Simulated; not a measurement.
# 3-layer 2H-WSSe (2H stacking) in a perpendicular field

Wanted: the out-of-plane response of the 3-layer 2H-WSSe (2H stacking). A positive field points along +c.

Method: plane-wave DFT, PBE-D3(BJ), built-in PAW.

### 1. Starting point

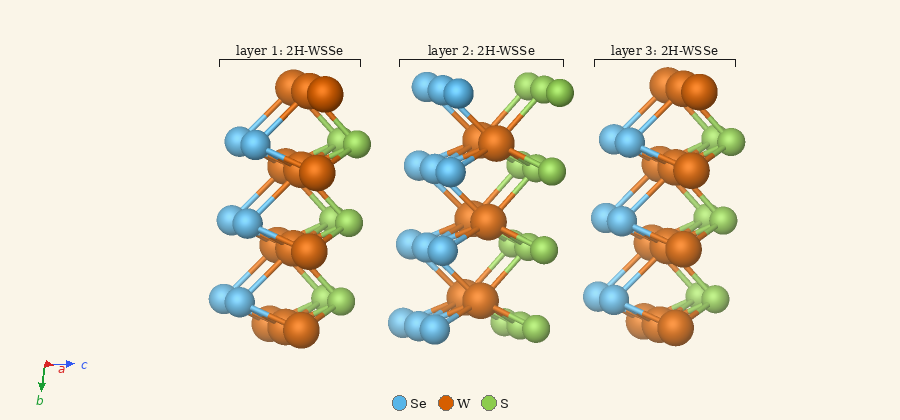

Start, viewed from the side, with the c axis across the page; selenium blue, tungsten orange, sulfur green. 2×3×1 cells are drawn. Bonds to atoms that aren't drawn are left out. Some periodic images of atoms are drawn too.

The cell holds 9 atoms: 3 Se, 3 W and 3 S. Its edges and angles: a = 3.250 Å, b = 3.250 Å, c = 64.814 Å, α = 90.0°, β = 90.0°, γ = 120.0°. Regions: layer 1: 2H-WSSe, 3 atoms (1 Se, 1 W and 1 S); layer 2: 2H-WSSe, 3 atoms (1 Se, 1 W and 1 S); layer 3: 2H-WSSe, 3 atoms (1 Se, 1 W and 1 S). Vacuum lies along c.

As a file:

```cif
data_structure
_symmetry_space_group_name_H-M 'P 1'
_symmetry_Int_Tables_number 1
_cell_length_a 3.2500
_cell_length_b 3.2500
_cell_length_c 64.8144
_cell_angle_alpha 90.000
_cell_angle_beta 90.000
_cell_angle_gamma 120.000
_cell_volume 592.88
loop_
_atom_site_label
_atom_site_type_symbol
_atom_site_fract_x
_atom_site_fract_y
_atom_site_fract_z
_atom_site_occupancy
Se1 Se 0.33333 0.66667 0.36952 1
W2 W 0.00000 0.00000 0.39900 1
S3 S 0.33333 0.66667 0.42513 1
Se4 Se 0.00000 0.00000 0.47219 1
W5 W 0.33333 0.66667 0.50167 1
S6 S 0.00000 0.00000 0.52781 1
Se7 Se 0.33333 0.66667 0.57487 1
W8 W 0.00000 0.00000 0.60435 1
S9 S 0.33333 0.66667 0.63048 1
```

### 2. Relaxation

The starting cell is a guess, so the in-plane lattice and the atoms are relaxed first, with the slab cut off from its images along the normal.

The input, input.yaml:

```yaml
crystal:
  lattice:
    - [3.25, 0.0, 0.0]
    - [-1.625, 2.8145825623, 0.0]
    - [0.0, 0.0, 64.8144384241]
  atoms:
    - { symbol: Se, position: [0.3333333333, 0.6666666667, 0.3695164316] }
    - { symbol: W, position: [0.0, 0.0, 0.3989962817] }
    - { symbol: S, position: [0.3333333333, 0.6666666667, 0.4251338664] }
    - { symbol: Se, position: [0.0, 0.0, 0.4721912825] }
    - { symbol: W, position: [0.3333333333, 0.6666666667, 0.5016711327] }
    - { symbol: S, position: [0.0, 0.0, 0.5278087175] }
    - { symbol: Se, position: [0.3333333333, 0.6666666667, 0.5748661336] }
    - { symbol: W, position: [0.0, 0.0, 0.6043459838] }
    - { symbol: S, position: [0.3333333333, 0.6666666667, 0.6304835684] }
  periodic: [true, true, false]
kpoints:
  mp_grid: { grid: [12, 12, 1] }
hamiltonian:
  xc: pbe
  dispersion: d3bj
scf:
  occupations: { method: fermi_dirac, width: 0.05 }
  convergence: { dr2_threshold: 1.0e-09 }
relax:
  f_tol: 0.004
  max_steps: 90
  cell: {}
output:
  write_potential: true
  write_density: true
  volumetric_format: npy
```

The run is started by

```bash
$ dft run input.yaml --threads 4 --pin off --max-ram 8192MiB --backend cpu --events-out ev --progress --plain --runs-dir out
```

Numbers of over 12 decimals in the logs are rounded to 6 here.

What it wrote:

```text
Warning: relax.cell: scf.convergence.dr2_threshold = 1e-9 eV is looser than the 1.24242981406e-10 eV advised for a relaxation that steers and ends on the stress (1e-10 eV for each atom of the cell: 9, times the square of relax.cell.stress_2d_tol = 0.05 N/m over 26.9 Å (the atoms' height at the walk's start and 5 Å past either face), 1.858e-2 GPa, over a crystal's default 0.05). What an SCF threshold leaves in a stress goes as its square root, and in the free energy as the threshold itself, and one threshold admits the most on a small cell: [figures from the program's tests cut] Set scf.convergence.dr2_threshold to 1.24242981406e-10 eV or tighter. [rest of the remark cut]
Engine: dft, x86_64-unknown-linux-gnu
Pseudopotentials: kind: paw
Pseudopotential: Se, paw, valence charge 16, recommended cutoff 420 eV (normal), Se.paw
Pseudopotential: W, paw, valence charge 14, recommended cutoff 420 eV (normal), W.paw
Pseudopotential: S, paw, valence charge 6, recommended cutoff 420 eV (normal), S.paw
Functional definition: PBE
  parameter kappa = 0.804
  parameter beta = 0.066725
  exchange = pbe_x(kappa = kappa, mu = beta*pi^2/3)
  correlation = pbe_c(beta = beta)
Crystal: 9 atoms, lattice volume = 592.883 Å³
Basis set: ecut = 420 eV, 11809 PW (Γ), exchange–correlation on 48×48×900 points (8 copies of the dense FFT grid, shifted against one another)
Bands: 65, of which v1, the nominal top of the filled ones, is band 54 counted from 1 (53 counted from 0)
Symmetry: 6 space group operations
Space group: P3m1 (ITA 156), of the structure as read, at distance tolerance 8.4e-5 Å
k-points: 19 of 144 (time reversal used)
Non-local potential: Se, projectors of the file, l = 0: 2, l = 1: 2, l = 2: 3, l = 3: 1
Non-local potential: W, projectors of the file, l = 0: 3, l = 1: 2, l = 2: 2, l = 3: 1
Non-local potential: S, projectors of the file, l = 0: 2, l = 1: 2, l = 2: 2
PAW form: soft (Blöchl's): semilocal exchange-correlation on the pseudo side does not see the compensation charge
PAW one-centre angular grid: Se, 590 points (default); XC on 64 Gauss nodes
PAW one-centre angular grid: W, 590 points (default); XC on 64 Gauss nodes
PAW one-centre angular grid: S, 110 points (default); XC on 64 Gauss nodes
Initial density: superposition of atomic densities (neutral atoms: chi_scale 0, normalization atom), corrected by the library's trained network
Initial wavefunctions: pseudopotential atomic-orbital guess
Functional: x = pbe(κ = 0.804, μ = 0.219515), c = pbe(β = 0.066725)
SCF iter   1: F=—  HF=-50275.962346 eV  |F-HF|=—  |Δ(HF+E_count)|=         —  Δρ=3.30e-3  dr2=2.61e-1  ethr=1.77e-3  ⟨swp⟩=11.1  Hψ=6530  notcnv=0
preconditioner: auto → Resta (q_TF=auto, 2.054 Å⁻¹)  ε∞=3.1  [insulator: Δε(μ)=0.520 eV  Ē_g=7.659 eV  σ=0.050 eV  W_gap=0.99  n_scr=42 (ndim 8)  ℏωp=11.2 eV  f_vac=0.684  D(μ)=0.01/eV (n_scr^D=0)  ε∞_Penn≈3.1  vacuum switching on, ρ_ref=4.3e-3 e/Å³]
SCF iter   2: F=—  HF=-50275.984701 eV  |F-HF|=—  |Δ(HF+E_count)|=   2.24e-2  Δρ=3.02e-3  dr2=5.35e-1  ethr=2.42e-4  ⟨swp⟩=4.2  Hψ=2421  notcnv=0  defer=57
SCF iter   3: F=—  HF=-50275.950108 eV  |F-HF|=—  |Δ(HF+E_count)|=   3.46e-2  Δρ=1.49e-3  dr2=1.21e-2  ethr=2.42e-4  ⟨swp⟩=3.9  Hψ=2249  notcnv=0  defer=49
SCF iter   4: F=—  HF=-50275.955428 eV  |F-HF|=—  |Δ(HF+E_count)|=   5.32e-3  Δρ=7.20e-4  dr2=2.19e-2  ethr=1.12e-5  ⟨swp⟩=3.5  Hψ=2686  notcnv=0  defer=34
SCF iter   5: F=—  HF=-50275.955644 eV  |F-HF|=—  |Δ(HF+E_count)|=   2.16e-4  Δρ=3.41e-4  dr2=3.52e-2  ethr=1.12e-5  ⟨swp⟩=2.6  Hψ=1606  notcnv=0  defer=34
SCF iter   6: F=—  HF=-50275.955127 eV  |F-HF|=—  |Δ(HF+E_count)|=   5.16e-4  Δρ=2.54e-4  dr2=5.20e-3  ethr=1.12e-5  ⟨swp⟩=2.7  Hψ=1622  notcnv=0  defer=33
SCF iter   7: F=—  HF=-50275.955103 eV  |F-HF|=—  |Δ(HF+E_count)|=   2.48e-5  Δρ=1.48e-4  dr2=4.01e-3  ethr=4.81e-6  ⟨swp⟩=1.9  Hψ=1646  notcnv=0  defer=30
SCF iter   8: F=—  HF=-50275.954950 eV  |F-HF|=—  |Δ(HF+E_count)|=   1.52e-4  Δρ=5.85e-5  dr2=1.09e-3  ethr=3.72e-6  ⟨swp⟩=1.6  Hψ=1270  notcnv=0  defer=30
SCF iter   9: F=—  HF=-50275.954909 eV  |F-HF|=—  |Δ(HF+E_count)|=   4.10e-5  Δρ=3.01e-5  dr2=7.16e-6  ethr=1.01e-6  ⟨swp⟩=2.1  Hψ=1453  notcnv=0  defer=30
SCF iter  10: F=—  HF=-50275.954675 eV  |F-HF|=—  |Δ(HF+E_count)|=   2.34e-4  Δρ=1.94e-5  dr2=6.85e-5  ethr=6.63e-9  ⟨swp⟩=3.5  Hψ=2756  notcnv=0  defer=30
SCF iter  11: F=—  HF=-50275.954673 eV  |F-HF|=—  |Δ(HF+E_count)|=   2.03e-6  Δρ=1.52e-5  dr2=9.74e-6  ethr=6.63e-9  ⟨swp⟩=2.9  Hψ=1970  notcnv=0  defer=30
SCF iter  12: F=—  HF=-50275.954673 eV  |F-HF|=—  |Δ(HF+E_count)|=   5.84e-7  Δρ=4.23e-6  dr2=9.15e-7  ethr=6.63e-9  ⟨swp⟩=2.7  Hψ=1696  notcnv=0  defer=30
SCF iter  13: F=—  HF=-50275.954673 eV  |F-HF|=—  |Δ(HF+E_count)|=   9.61e-8  Δρ=2.15e-6  dr2=1.70e-7  ethr=8.47e-10  ⟨swp⟩=3.0  Hψ=1910  notcnv=0  defer=30
SCF iter  14: F=—  HF=-50275.954673 eV  |F-HF|=—  |Δ(HF+E_count)|=   2.18e-8  Δρ=1.11e-6  dr2=7.48e-8  ethr=1.58e-10  ⟨swp⟩=2.9  Hψ=1759  notcnv=0  defer=30
SCF iter  15: F=—  HF=-50275.954673 eV  |F-HF|=—  |Δ(HF+E_count)|=   1.18e-8  Δρ=7.12e-7  dr2=1.55e-8  ethr=6.92e-11  ⟨swp⟩=2.5  Hψ=1555  notcnv=0  defer=30
SCF iter  16: F=—  HF=-50275.954673 eV  |F-HF|=—  |Δ(HF+E_count)|=   4.84e-9  Δρ=4.22e-7  dr2=6.19e-9  ethr=1.44e-11  ⟨swp⟩=2.3  Hψ=1805  notcnv=0  defer=30
SCF iter  17: F=—  HF=-50275.954673 eV  |F-HF|=—  |Δ(HF+E_count)|=   1.63e-9  Δρ=2.35e-7  dr2=1.20e-9  ethr=5.74e-12  ⟨swp⟩=2.8  Hψ=1832  notcnv=0  defer=30
SCF iter  18: F=-50275.954673 eV  HF=-50275.954673 eV  |F-HF|=1.75e-9  |Δ(HF+E_count)|=  7.28e-12  Δρ=9.53e-8  dr2=2.05e-10  ethr=1.00e-12  ⟨swp⟩=11.4  Hψ=8644  notcnv=0
SCF 1 converged in 18 iterations: F = -50275.954673 eV  dr2 = 2.05e-10
  greatest PAW one-centre occupation: 1.000 electrons in one spin orbital (limit 2), on the Se atom at site 6 (counted from 0), in its partial waves of l = 2
relax step   1: F+E_penalty+E_count = -50275.95467271 eV  Δ(F+E_penalty+E_count) = +0.000e0 eV  max|allowed force component| = 2.695e0 eV/Å  Δτ_max = 0.0000 Å  P = -20.223 N/m  Ω = 592.883 Å³  fix = [c, alpha, beta]  reactions: c -0.000 N/m  (18 SCF iters, accepted)
Crystal: 9 atoms, lattice volume = 582.062 Å³
Basis set: ecut = 420 eV, 11569 PW (Γ), exchange–correlation on 48×48×900 points (8 copies of the dense FFT grid, shifted against one another)
Initial density: handed on by an earlier stage of this run
Initial wavefunctions: those handed on with the density
iter 1 solved again at ethr=7.28e-4 eV; its pass at ethr=3.10e-3 eV (dr2=7.86e-1 eV) is discarded
[...]
SCF 3 converged in 19 iterations: F = -50277.548087 eV  dr2 = 1.07e-10
relax step   3: F+E_penalty+E_count = -50277.54808713 eV  Δ(F+E_penalty+E_count) = -8.232e-2 eV  max|allowed force component| = 1.102e-1 eV/Å  Δτ_max = 0.1941 Å  P = -0.277 N/m  Ω = 579.853 Å³  energy of the carried Pulay correction = +5.713e-4 eV  fix = [c, alpha, beta]  reactions: c -0.000 N/m  (19 SCF iters, accepted)
[...]
relax step   4: F+E_penalty+E_count = -50277.57393338 eV  Δ(F+E_penalty+E_count) = -2.585e-2 eV  max|allowed force component| = 7.896e-2 eV/Å  Δτ_max = 0.1920 Å  P = +0.259 N/m  Ω = 580.173 Å³  energy of the carried Pulay correction = +5.571e-4 eV  fix = [c, alpha, beta]  reactions: c +0.000 N/m  (18 SCF iters, accepted)
[...]
relax step   5: F+E_penalty+E_count = -50277.57542681 eV  Δ(F+E_penalty+E_count) = -1.493e-3 eV  max|allowed force component| = 2.355e-2 eV/Å  Δτ_max = 0.0842 Å  P = -0.165 N/m  Ω = 581.266 Å³  energy of the carried Pulay correction = +5.087e-4 eV  fix = [c, alpha, beta]  reactions: c -0.000 N/m  (16 SCF iters, accepted)
[...]
relax step   6: F+E_penalty+E_count = -50277.57563223 eV  Δ(F+E_penalty+E_count) = -2.054e-4 eV  max|allowed force component| = 5.412e-2 eV/Å  Δτ_max = 0.0317 Å  P = +0.197 N/m  Ω = 581.082 Å³  energy of the carried Pulay correction = +5.168e-4 eV  fix = [c, alpha, beta]  reactions: c +0.000 N/m  (15 SCF iters, accepted)
[...]
relax step   7: F+E_penalty+E_count = -50277.57591540 eV  Δ(F+E_penalty+E_count) = -2.832e-4 eV  max|allowed force component| = 3.044e-3 eV/Å  Δτ_max = 0.0038 Å  P = +0.016 N/m  Ω = 580.893 Å³  energy of the carried Pulay correction = +5.252e-4 eV  fix = [c, alpha, beta]  reactions: c +0.000 N/m  (12 SCF iters, accepted)
Initial wavefunctions: pseudopotential atomic-orbital guess (no wavefunctions were taken with the density)
iter 1 solved again at ethr=1.87e-7 eV; its pass at ethr=3.10e-3 eV (dr2=2.02e-4 eV) is discarded
SCF iter   1: F=—  HF=-50277.575500 eV  |F-HF|=—  |Δ(HF+E_count)|=         —  Δρ=1.80e-5  dr2=2.72e-7  ethr=1.87e-7  ⟨swp⟩=6.9  Hψ=13169  notcnv=0
preconditioner: auto → LDOS  [insulator: Δε(μ)=0.386 eV  Ē_g=8.422 eV  σ=0.050 eV  W_gap=0.95  n_scr=42 (ndim 8)  ℏωp=11.3 eV  f_vac=0.703  D(μ)=0.04/eV (n_scr^D=2)  ε∞_Penn≈2.8  β→1.0]
SCF iter   2: F=—  HF=-50277.575298 eV  |F-HF|=—  |Δ(HF+E_count)|=   2.01e-4  Δρ=2.08e-6  dr2=2.97e-8  ethr=2.52e-10  ⟨swp⟩=4.9  Hψ=3930  notcnv=0
SCF iter   3: F=—  HF=-50277.575298 eV  |F-HF|=—  |Δ(HF+E_count)|=   7.96e-9  Δρ=1.53e-6  dr2=6.32e-8  ethr=2.75e-11  ⟨swp⟩=3.3  Hψ=2825  notcnv=0
SCF iter   4: F=—  HF=-50277.575298 eV  |F-HF|=—  |Δ(HF+E_count)|=   8.80e-9  Δρ=9.79e-7  dr2=1.75e-8  ethr=2.75e-11  ⟨swp⟩=3.1  Hψ=2297  notcnv=0
SCF iter   5: F=—  HF=-50277.575298 eV  |F-HF|=—  |Δ(HF+E_count)|=   2.46e-9  Δρ=3.25e-7  dr2=1.49e-9  ethr=1.62e-11  ⟨swp⟩=2.7  Hψ=2192  notcnv=0
SCF iter   6: F=-50277.575298 eV  HF=-50277.575298 eV  |F-HF|=3.49e-10  |Δ(HF+E_count)|=  6.55e-10  Δρ=1.17e-7  dr2=2.95e-10  ethr=1.00e-12  ⟨swp⟩=18.0  Hψ=10863  notcnv=0
SCF 8 converged in 6 iterations: F = -50277.575298 eV  dr2 = 2.95e-10
relax step   8: F+E_penalty+E_count = -50277.57529826 eV  Δ(F+E_penalty+E_count) = +6.171e-4 eV  max|allowed force component| = 2.968e-3 eV/Å  Δτ_max = 0.0000 Å  P = +0.024 N/m  Ω = 580.893 Å³  fix = [c, alpha, beta]  reactions: c +0.000 N/m  stress off target by 2.39e-2 N/m on what of the cell is left free  SCF on the basis re-selected at this cell (its energy is not comparable with the rows above)  (6 SCF iters)
basis re-selected at this cell: Δ(F+E_penalty+E_count) = +6.171e-4 eV, ΔP = +0.008 N/m vs the last step (what re-selecting the basis moved, of the pressure what is left beyond the Pulay correction that the steps carried, after the strain that the cell walked since its last selection, with what the two solves' SCF thresholds leave and, on support functions, any second-order correction that the steps lacked; it is no m [...]
WARN: The output density's exchange-correlation potential varies sharply where the density is thin. Do not read a vacuum level from v_tot or v_xc, or from such a field of the output density. On a cell that repeats whose density bears no net charge and no dipole along the vacuum's axis use v_es (v_loc + v_h of the components); under efield.dipole_correction with no amplitude use v_es + v_field, which holds any externa [...]
SCF converged after 6 iterations
Free energy (F): -50277.575298 eV
Harris-Foulkes:  -50277.575298 eV  (|F-HF|=3.49e-10)
Internal energy: -50277.574730 eV  (E = F + TS)
E sigma→0 (E₀):  -50277.575014 eV
Entropy (-TS):   -0.000568 eV (-0.063 meV/atom)
Fermi energy:    -4.513855 eV
--- Per-component energies (eV) ---
  E_band       = -3427.373764
  E_kinetic    = 2034.933157
  E_local      = -1205942.794658  (includes V_loc(G=0)·N_el)
  E_nonlocal   = -1699.059311
  E_hartree    = 601596.118160
  E_xc         = -1408.597729
  E_vxc        = -1278.492712  (∫ρ·V_xc dr)
  E_paw        = -33222.813823  (= ΣΔE_a)
  E_vpaw       = 265.801839  (= ΣTr[D̂ρ^β])
  E_aug_tail   = -0.001985  (compensation charges beyond the density's cutoff)
  E_ewald      = 588368.329082
  E_disp       = -3.687623  (pairwise vdW)
  E_smearing   = -0.000568  (= −TS)
  E_closure    = -0.000000  (closes the sum)
  Σ components = -50277.575298   (vs F -50277.575298, Δ=0.00e0)
--- Forces (eV/Å), atoms counted from 1 ---
  atom   1  Se     0.00000000    -0.00000000     0.00223417
  atom   2  W     -0.00000000     0.00000000     0.00049210
  atom   3  S      0.00000000    -0.00000000    -0.00187400
  atom   4  Se    -0.00000000     0.00000000     0.00209548
  atom   5  W      0.00000000    -0.00000000     0.00039677
  atom   6  S     -0.00000000     0.00000000    -0.00296703
  atom   7  Se     0.00000000    -0.00000000     0.00185695
  atom   8  W     -0.00000000     0.00000000    -0.00025392
  atom   9  S      0.00000000    -0.00000000    -0.00197574
  max |Σ_I F_I| component: 4.77e-6 eV/Å
--- 2D stress c σ (N/m, compression-positive) ---
        0.023877       0.000000      -0.000000
        0.000000       0.023877      -0.000000
       -0.000000      -0.000000       0.000000
  P = ½ c Tr σ = 0.0239 N/m
--- Band table (eV; the first three rows and the last of 19) ---
  k-point 0: bands = [... 50 lower, -5.9749, -5.7859, -5.2478, -4.6694, -3.0694, -3.0694, -2.8042, -2.8042, ... 7 higher]
  k-point 1: bands = [... 50 lower, -6.1233, -5.7756, -5.3141, -4.8039, -3.2309, -3.1245, -3.0303, -2.7757, ... 7 higher]
  k-point 2: bands = [... 50 lower, -6.3685, -6.1082, -5.6487, -5.1535, -3.7988, -3.2700, -3.2561, -2.8626, ... 7 higher]
  k-point 18: bands = [... 50 lower, -7.1356, -6.0404, -5.4322, -4.7787, -4.1977, -3.5791, -3.1494, -2.9342, ... 7 higher]
  the weakly bound empty levels are not read free of the cell's end (no_gap_told)
--- Relaxed structure (7 steps of the walk, 7 accepted, 1 SCFs on fresh bases) ---
  F+E_penalty+E_count = -50277.57529826 eV   max|allowed force component| = 2.968e-3 eV/Å   (the final SCF, on the basis selected at the relaxed cell)
  cell:  # Å, volume = 580.8929 Å³
    - [3.216969, -2.4448060241098715e-18, 0]
    - [-1.608484, 2.785977, 0]
    - [0, 0, 64.8144384241]
  atoms:
    - { symbol: Se, position: [0.333333, 0.666667, 0.378688] }
    - { symbol: W, position: [-9.178955832061473e-18, -2.17018904013385e-17, 0.405215] }
    - { symbol: S, position: [0.333333, 0.666667, 0.429007] }
    - { symbol: Se, position: [-4.101638386874144e-18, -2.17018904013385e-17, 0.474970] }
    - { symbol: W, position: [0.333333, 0.666667, 0.501469] }
    - { symbol: S, position: [3.774629423958137e-18, -2.17018904013385e-17, 0.525252] }
    - { symbol: Se, position: [0.333333, 0.666667, 0.571190] }
    - { symbol: W, position: [9.806510055249284e-18, -2.17018904013385e-17, 0.597702] }
    - { symbol: S, position: [0.333333, 0.666667, 0.621521] }
```

The job ended after 19 min (4 threads of Intel Xeon at 2.50GHz (Skylake/Cascade Lake), shared host; peak memory 1.6 GiB).

The steps of the relaxation:

```
step  energy less that of the first step (eV)  largest force component (eV/Å)  volume (Å³)
   1                                   0.0000                          2.6954       592.88
   2                                  -1.5111                          0.9623       582.06
   3                                  -1.5934                          0.1102       579.85
   4                                  -1.6193                          0.0790       580.17
   5                                  -1.6208                          0.0235       581.27
   6                                  -1.6210                          0.0541       581.08
   7                                  -1.6212                          0.0030       580.89
  8*                                  -1.6206                          0.0030       580.89
```

Relaxation steps marked * repeat the geometry before them on a plane-wave basis chosen anew for their cell, so energy and pressure can jump there.

The run keeps the 6 symmetry operations that it works with, so distortions that break them were not tested.

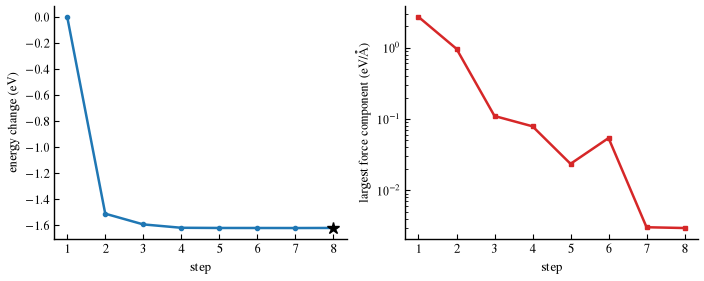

Energy and largest force along the relaxation. Stars mark steps on a basis chosen anew.

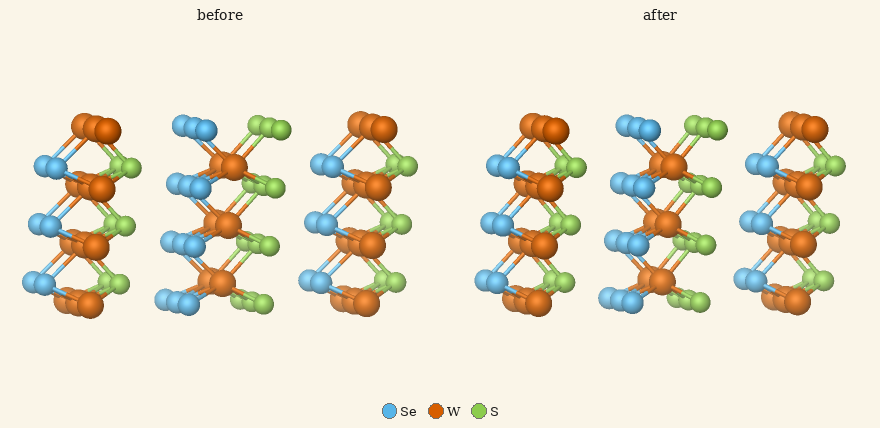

Before and after, at one scale. Bonds to atoms that aren't drawn are left out.

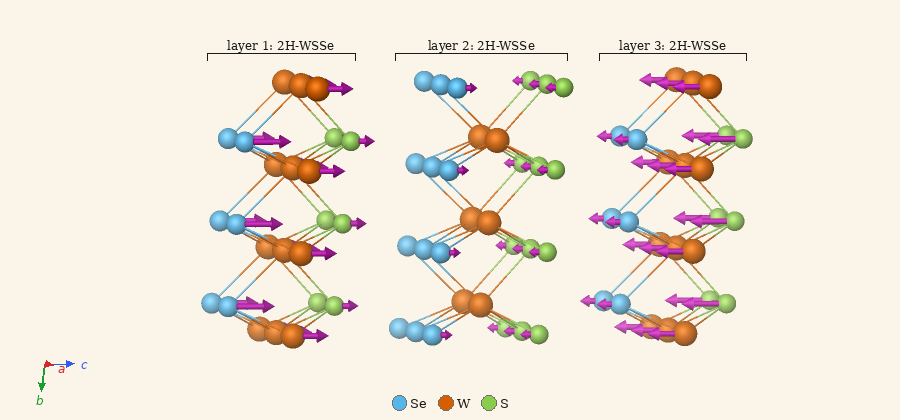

Displacements in the relaxation, exaggerated, measured against the changing cell; the longest in the cell stands for 0.59 Å. Bonds to atoms that aren't drawn are left out. 2×3×1 cells are drawn. Some periodic images of atoms are drawn too.

```
cell as run  before  after  change
      a (Å)   3.250  3.217  -1.0 %
      b (Å)   3.250  3.217  -1.0 %
```

The atoms that moved most (Å, along periodic axes as changes of fractional coordinates times the final cell, across vacuum about the mean position):

```
atom     dx     dy      dz  length
 Se1  0.000  0.000   0.594   0.594
  S9  0.000  0.000  -0.581   0.581
  W8  0.000  0.000  -0.431   0.431
  W2  0.000  0.000   0.403   0.403
  S3  0.000  0.000   0.251   0.251
 Se7  0.000  0.000  -0.238   0.238
 Se4  0.000  0.000   0.180   0.180
  S6  0.000  0.000  -0.166   0.166
```

This step gave:

- energy at zero smearing: -50277.5750 eV

The lattice constant a goes from 3.250 to 3.217 Å.

[end of part 1 of 3]

[Logs are printed without paths, hosts, clocks, repeated set-up lines and the standing remarks that a program may print on its own settings, such as how far it seeks lower states.]

[Hosts, paths, dates, database ids (printed as entryN), source tags and the programs' standing remarks are cut or masked in the printed files.]

[Maps of the electrostatic potential energy from the program leave out the sawtooth potential of an applied field or a dipole correction, so their vacuum need not be flat; planar profiles and work functions include it.]
